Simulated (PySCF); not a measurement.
**NMR shielding calculation of C₆H₁₂Si**

The run: NMR shielding calculation of C₆H₁₂Si, SMILES C[Si]1(C)CC=CC1. Method and program: GIAO PBE0/pcSseg-1 NMR shielding, non-relativistic, gas phase (PySCF 2.14.0).

The geometry comes from this level: GFN2-xTB. It belongs to a series of runs on one base structure; here: PBE0/pcSseg-1; grid level 3. Figures and captions count atoms from 1; the log counts them from 0 in places.

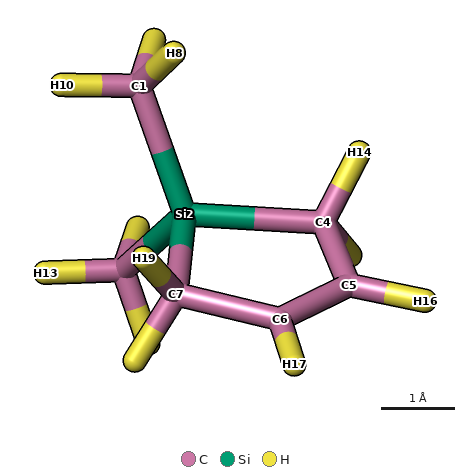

The input geometry (stick view, seen at a tilt; atoms are numbered from 1 in the order of the input).

## Input
```
{"job": {"kind": "nmr", "xc": "PBE0", "basis": "pcSseg-1", "pop": false, "grid": 3}, "charge": 0, "multiplicity": 1}
C     -1.131062     1.026565     1.645107
Si    -0.500294     0.025982     0.151143
C     -1.944153    -0.864375    -0.716473
C      0.564749     1.069131    -1.051153
C      1.915551     0.421732    -0.996001
C      2.096901    -0.629552    -0.216378
C      0.946816    -1.148866     0.592810
H     -0.319530     1.540684     2.150867
H     -1.854998     1.773815     1.335485
H     -1.617488     0.381096     2.369744
H     -2.682816    -0.153222    -1.072548
H     -1.600511    -1.440691    -1.569848
H     -2.447223    -1.545351    -0.037260
H      0.647135     2.118120    -0.762794
H      0.195005     1.063437    -2.077589
H      2.709241     0.837357    -1.600970
H      3.049477    -1.134816    -0.137795
H      0.755654    -2.191530     0.333880
H      1.207742    -1.140266     1.652315
```

The first line tells a small driver script what to run in PySCF; the rest is the geometry in Å.

Hardware: 1 CPU thread, shared host.

Launch command:
```bash
OMP_NUM_THREADS=1 python <driver script> task.json out
```

## The program's output
```
coarse grid: 15584 points
cycle   1  E = -524.7902669166  dE =  6.279e-01  |g| = 5.631e-01  |ddm| = 3.836e+00
cycle   2  E = -524.7770573069  dE =  1.321e-02  |g| = 6.106e-01  |ddm| = 9.838e-01
cycle   3  E = -524.8739842031  dE = -9.693e-02  |g| = 3.177e-02  |ddm| = 5.420e-01
cycle   4  E = -524.8741519551  dE = -1.678e-04  |g| = 1.756e-02  |ddm| = 5.160e-02
cycle   5  E = -524.8742263510  dE = -7.440e-05  |g| = 4.273e-03  |ddm| = 2.053e-02
cycle   6  E = -524.8742309575  dE = -4.607e-06  |g| = 6.587e-04  |ddm| = 4.092e-03
final grid: 221584 points
cycle   7  E = -524.9161770324  dE = -3.409e-05  |g| = 8.714e-03  |ddm| = 2.637e-02
cycle   8  E = -524.9161726490  dE =  4.383e-06  |g| = 9.715e-03  |ddm| = 1.570e-02
cycle   9  E = -524.9161969615  dE = -2.431e-05  |g| = 3.303e-04  |ddm| = 8.233e-03
cycle  10  E = -524.9161969773  dE = -1.576e-08  |g| = 1.459e-04  |ddm| = 4.448e-04
cycle  11  E = -524.9161969824  dE = -5.169e-09  |g| = 3.934e-05  |ddm| = 1.657e-04
cycle  12  E = -524.9161969828  dE = -3.749e-10  |g| = 4.214e-06  |ddm| = 3.853e-05
```

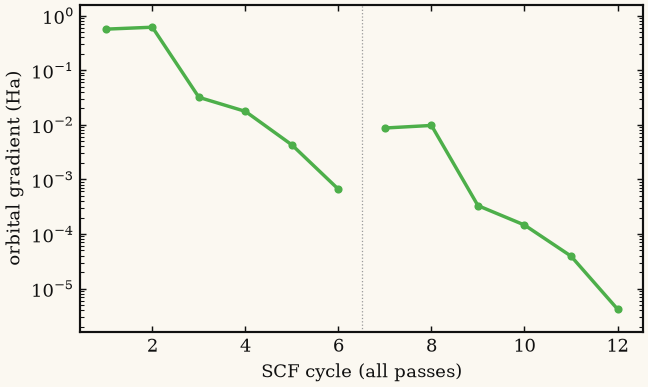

Convergence of the self-consistent field: orbital gradient against the SCF cycle. The dotted line marks the change from a coarse to the final integration grid. The first 6 cycles use a coarse grid, the final grid takes over at cycle 7, and the field converges after 12 cycles in all.

```
converged SCF energy = -524.9161969828

GIAO shielding tensors (ppm)
atom      isotropic    diamagn.    paramagn.     s11        s22        s33       span
  0 C      188.041     253.680     -65.640    184.639    186.520    192.963      8.325
  1 Si     333.541     880.665    -547.125    317.090    333.627    349.905     32.814
  2 C      188.048     253.684     -65.636    184.602    186.562    192.979      8.377
  3 C      164.857     255.001     -90.143    155.415    156.701    182.455     27.040
  4 C       48.787     255.499    -206.712    -59.535     65.504    140.392    199.927
  5 C       48.786     255.508    -206.722    -59.536     65.537    140.357    199.893
  6 C      164.822     254.998     -90.176    155.412    156.659    182.395     26.984
  7 H       31.580      31.393       0.187     26.946     29.238     38.557     11.611
  8 H       31.538      30.503       1.034     27.134     28.809     38.670     11.536
  9 H       31.537      30.499       1.038     27.132     28.801     38.676     11.544
 10 H       31.539      30.507       1.032     27.135     28.808     38.673     11.538
 11 H       31.584      31.399       0.185     26.951     29.241     38.560     11.609
 12 H       31.538      30.502       1.036     27.134     28.804     38.676     11.543
 13 H       30.248      32.050      -1.803     26.000     28.394     36.349     10.350
 14 H       30.248      32.050      -1.802     25.999     28.395     36.349     10.351
 15 H       25.674      30.523      -4.849     23.268     26.446     27.308      4.040
 16 H       25.672      30.521      -4.850     23.266     26.445     27.303      4.037
 17 H       30.242      32.041      -1.799     25.994     28.386     36.345     10.352
 18 H       30.241      32.040      -1.799     25.994     28.387     36.342     10.348
```

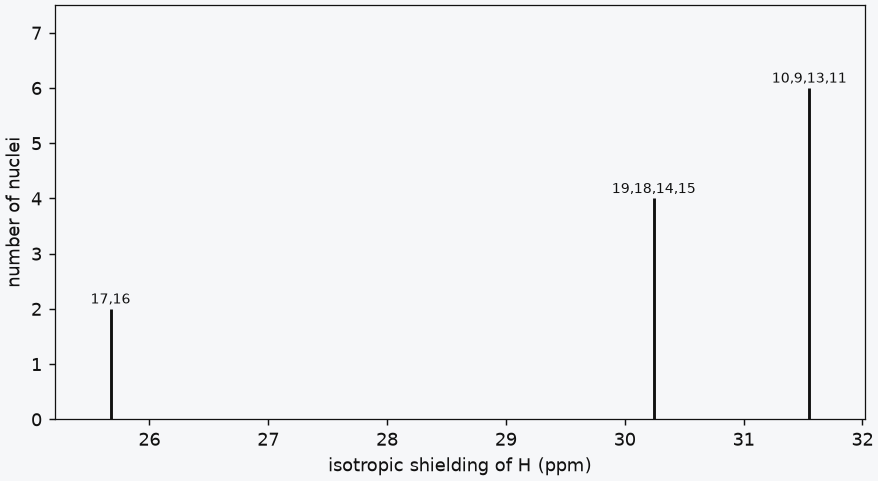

Isotropic shieldings of the hydrogen nuclei in this fixed geometry, labelled by atom number; shielding grows to the right, so chemical shift grows to the left. The least shielded is H17 (25.7 ppm), the most shielded H12 (31.6 ppm).

## Results in brief

```tsv
quantity	value
outcome	converged
total energy	−524.916197 hartree
HOMO	−6.87 eV
LUMO	0.93 eV
dipole moment	0.66 D
isotropic shielding, C	48.8 to 188.0 ppm
isotropic shielding, Si	333.5 ppm
isotropic shielding, H	25.7 to 31.6 ppm
wall time	29 s
peak memory	0.87 GiB
```

Settings chosen away from the usual ones: PBE0/pcSseg-1; grid level 3.

Hardware used: one thread of Arm Neoverse V1. The machine was shared with other jobs.
